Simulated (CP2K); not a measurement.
**AgBr (silver bromide): r2SCAN/TZV2P-MOLOPT-SCAN-GTH (core potential)**

What is the energy change on altering one bond length of AgBr (silver bromide) at r2SCAN/TZV2P-MOLOPT-SCAN-GTH (core potential)? 

Program for the calculation: CP2K 2026.2.

1 further run of the same task is left out (set aside as unsound or not needed).

### 1 Starting point

The species is AgBr (2 atoms), meant as a singlet with charge 0. As SMILES, `[Br][Ag]`. Geometry: relaxed at PBE0-D4/def2-TZVP.

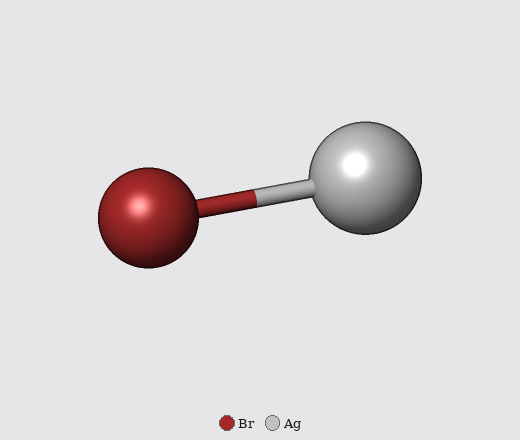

The structure, seen from a chosen angle (bromine red, silver light grey).

### 2 A single-point energy at r2SCAN/TZV2P-MOLOPT-SCAN-GTH (core potential)

molecule.xyz reads:

```xyz
2

Br     1.040000    -0.393400     0.519100
Ag    -1.010500     0.333200    -0.515000
```

mol.inp reads:

```
&GLOBAL
    PROJECT mol
    RUN_TYPE ENERGY
    PRINT_LEVEL MEDIUM
&END GLOBAL
&FORCE_EVAL
    METHOD QS
    &DFT
        BASIS_SET_FILE_NAME BASIS_MOLOPT_UZH
        POTENTIAL_FILE_NAME POTENTIAL_UZH
        CHARGE 0
        MULTIPLICITY 1
        &QS
            METHOD GPW
            EPS_DEFAULT 1.0E-10
        &END QS
        &MGRID
            CUTOFF 550
            REL_CUTOFF 50
            NGRIDS 4
        &END MGRID
        &POISSON
            PERIODIC NONE
            POISSON_SOLVER MULTIPOLE
        &END POISSON
        &SCF
            SCF_GUESS ATOMIC
            EPS_SCF 1.0E-06
            MAX_SCF 40
            &OT ON
                MINIMIZER DIIS
                PRECONDITIONER FULL_SINGLE_INVERSE
            &END OT
            &OUTER_SCF
                EPS_SCF 1.0E-06
                MAX_SCF 8
            &END OUTER_SCF
        &END SCF
        &XC
            &XC_FUNCTIONAL
                &MGGA_X_R2SCAN
                &END MGGA_X_R2SCAN
                &MGGA_C_R2SCAN
                &END MGGA_C_R2SCAN
            &END XC_FUNCTIONAL
        &END XC
        &PRINT
            &MOMENTS
                PERIODIC F
                REFERENCE COM
                MAX_MOMENT 1
            &END MOMENTS
            &MO_CUBES
                NLUMO 3
                NHOMO -1
                WRITE_CUBE F
            &END MO_CUBES
            &HIRSHFELD OFF
            &END HIRSHFELD
        &END PRINT
    &END DFT
    &SUBSYS
        &CELL
            ABC [angstrom] 9.1 7.7 8
            PERIODIC NONE
        &END CELL
        &TOPOLOGY
            COORD_FILE_NAME molecule.xyz
            COORD_FILE_FORMAT XYZ
            &CENTER_COORDINATES
            &END CENTER_COORDINATES
        &END TOPOLOGY
        &KIND Br
            BASIS_SET TZV2P-MOLOPT-SCAN-GTH-q7
            POTENTIAL GTH-SCAN-q7
        &END KIND
        &KIND Ag
            BASIS_SET TZV2P-MOLOPT-SCAN-GTH-q11
            POTENTIAL GTH-SCAN-q11
        &END KIND
    &END SUBSYS
&END FORCE_EVAL
```

Started as:

```
$ OMP_NUM_THREADS=1 cp2k.psmp -i mol.inp > mol.out 2>&1
```

The program printed:

```text
CP2K| version string:                                       CP2K version 2026.2
[...]
 GLOBAL| Method name                                                        CP2K
[...]
 GLOBAL| Run type                                                         ENERGY
[...]
 DFT| Spin restricted Kohn-Sham (RKS) calculation                            RKS
 DFT| Multiplicity                                                             1
[...]
 DFT| Charge                                                                   0
[...]
 FUNCTIONAL| MGGA_X_R2SCAN:
[...]
 FUNCTIONAL| MGGA_C_R2SCAN:
[...]
 QS| Method:                                                                 GPW
[...]
 QS| Density cutoff [a.u.]:                                                275.0
[...]
 QS| Relative density cutoff [a.u.]:                                        25.0
[...]
                             - Atoms:                                          2
[...]
                             - Spherical basis functions:                     70
[...]
 Number of electrons:                                                         18
[...]
     1 OT DIIS     0.80E-01    1.7     0.08571608       -49.6013487866 -4.96E+01
[...]
    23 OT DIIS     0.80E-01    1.9     0.00000082       -49.9933948938 -9.82E-11
  *** SCF run converged in    23 steps ***
[...]
  Overlap energy of the core charge distribution:               0.00000003523997
  Self energy of the core charge distribution:                -87.10274154026087
  Core Hamiltonian energy:                                     26.21546068219942
  Hartree energy:                                              18.80968459784808
  Exchange-correlation energy:                                 -7.91579866883615
  Total energy:                                               -49.99339489380954
[...]
                     Mulliken Population Analysis
 #  Atom  Element  Kind  Atomic population                           Net charge
       1     Br       1          7.372454                             -0.372454
       2     Ag       2         10.627546                              0.372454
 # Total charge                             18.000000                  0.000000
[...]
  Dipole moment [Debye]
    X= -0.4329558E+01 Y=  0.1563786E+01 Z= -0.2213949E+01  Total=      5.1080397
[...]
 HOMO - LUMO gap [eV] :    2.681075
 ENERGY| Total FORCE_EVAL ( QS ) energy [hartree]            -49.993394893809537
[...]
```

Wall time 46 s (1 thread of Arm Neoverse V1, shared host); peak memory 0.85 GiB.

### 3 The distorted shape, same level

calc.inp reads:

```
&GLOBAL
 PROJECT calc
 RUN_TYPE ENERGY
 PRINT_LEVEL MEDIUM
&END GLOBAL

&FORCE_EVAL
 METHOD QUICKSTEP
 &DFT
  BASIS_SET_FILE_NAME BASIS_MOLOPT_UZH
  POTENTIAL_FILE_NAME POTENTIAL_UZH
  ! Quickstep
  &QS
   METHOD GPW
   EPS_DEFAULT 1.0E-10
  &END QS
  ! plane-wave cutoff in Ry
  &MGRID
   CUTOFF 550
   REL_CUTOFF 50
   NGRIDS 4
  &END MGRID
  &POISSON
   PERIODIC NONE
   POISSON_SOLVER MULTIPOLE
  &END POISSON
  ! self-consistent field
  &SCF
   SCF_GUESS ATOMIC
   EPS_SCF 1.0E-06
   MAX_SCF 100
   ADDED_MOS 3
   &DIAGONALIZATION
    ALGORITHM STANDARD
   &END DIAGONALIZATION
   &MIXING
    METHOD PULAY_MIXING
    ALPHA 0.2
    NBUFFER 4
   &END MIXING
  &END SCF
  ! functional
  &XC
   &XC_FUNCTIONAL
    &MGGA_X_R2SCAN
    &END MGGA_X_R2SCAN
    &MGGA_C_R2SCAN
    &END MGGA_C_R2SCAN
   &END XC_FUNCTIONAL
  &END XC
  &PRINT
   &MOMENTS
    PERIODIC F
    REFERENCE COM
    MAX_MOMENT 1
   &END MOMENTS
   &MO ON
    ENERGIES T
    OCCUPATION_NUMBERS T
    NDIGITS 6
    &EACH
     QS_SCF 0
    &END EACH
    ADD_LAST NUMERIC
   &END MO
   &HIRSHFELD OFF
   &END HIRSHFELD
  &END PRINT
 &END DFT
 ! atoms, cell and kinds
 &SUBSYS
  ! vacuum box
  &CELL
   ABC 9.4 7.8 8.2
   PERIODIC NONE
  &END CELL
  &COORD
   UNIT bohr
   Br     2.5465307    -0.9493738     1.2740723
   Ag    -1.9095682     0.6296567    -0.9732090
  &END COORD
  &TOPOLOGY
   &CENTER_COORDINATES
   &END CENTER_COORDINATES
  &END TOPOLOGY
  &KIND Br
   BASIS_SET TZV2P-MOLOPT-SCAN-GTH-q7
   POTENTIAL GTH-SCAN-q7
  &END KIND
  &KIND Ag
   BASIS_SET TZV2P-MOLOPT-SCAN-GTH-q11
   POTENTIAL GTH-SCAN-q11
  &END KIND
 &END SUBSYS
&END FORCE_EVAL
```

Started as:

```
$ OMP_NUM_THREADS=1 cp2k.psmp calc.inp > calc.out
```

The program printed:

```text
CP2K| version string:                                       CP2K version 2026.2
[...]
 GLOBAL| Method name                                                        CP2K
[...]
 GLOBAL| Run type                                                         ENERGY
[...]
 DFT| Spin restricted Kohn-Sham (RKS) calculation                            RKS
 DFT| Multiplicity                                                             1
[...]
 DFT| Charge                                                                   0
[...]
 FUNCTIONAL| MGGA_X_R2SCAN:
[...]
 FUNCTIONAL| MGGA_C_R2SCAN:
[...]
 QS| Method:                                                                 GPW
[...]
 QS| Density cutoff [a.u.]:                                                275.0
[...]
 QS| Relative density cutoff [a.u.]:                                        25.0
[...]
                             - Atoms:                                          2
[...]
                             - Spherical basis functions:                     70
[...]
 Number of electrons:                                                         18
[...]
     1 NoMix/Diag. 0.20E+00    1.7     0.62704384       -49.8979456493 -4.99E+01
[...]
    19 Pulay/Diag. 0.20E+00    2.0     0.00000078       -49.9774841401  4.79E-06
  *** SCF run converged in    19 steps ***
[...]
  Overlap energy of the core charge distribution:               0.00000000008217
  Self energy of the core charge distribution:                -87.10274154026087
  Core Hamiltonian energy:                                     26.18613517093503
  Hartree energy:                                              18.81795804657663
  Exchange-correlation energy:                                 -7.87883581747243
  Total energy:                                               -49.97748414013947
[...]
                     Mulliken Population Analysis
 #  Atom  Element  Kind  Atomic population                           Net charge
       1     Br       1          7.425902                             -0.425902
       2     Ag       2         10.574098                              0.425902
 # Total charge                             18.000000                 -0.000000
[...]
  Dipole moment [Debye]
    X= -0.5310108E+01 Y=  0.1915958E+01 Z= -0.2709710E+01  Total=      6.2618428
 ENERGY| Total FORCE_EVAL ( QS ) energy [hartree]            -49.977484140139467
[...]
```

It took 38 s on 1 thread of Arm Neoverse V1, shared host; peak memory 1.2 GiB.

### 4 Outcome

Level: r2SCAN/TZV2P-MOLOPT-SCAN-GTH (core potential).

| quantity | value |
| --- | --- |
| first shape: total energy | -49.99339 Eh |
| first shape: dipole moment | 5.11 D |
| first shape: HOMO energy | -6.22 eV |
| first shape: LUMO energy | -3.54 eV |
| first shape: HOMO–LUMO gap | 2.68 eV |
| distorted shape: total energy | -49.97748 Eh |
| distorted shape: dipole moment | 6.26 D |
| distorted shape: HOMO energy | -5.99 eV |
| distorted shape: LUMO energy | -4.09 eV |
| distorted shape: HOMO–LUMO gap | 1.90 eV |
| energy change with the Br1–Ag2 bond stretched from 2.409 to 2.770 Å | 0.433 eV |

With the Br1–Ag2 bond stretched from 2.409 to 2.770 Å the energy rises by 0.43 eV (10.0 kcal/mol). The first shape isn't relaxed at this level, so the change isn't measured from a minimum.
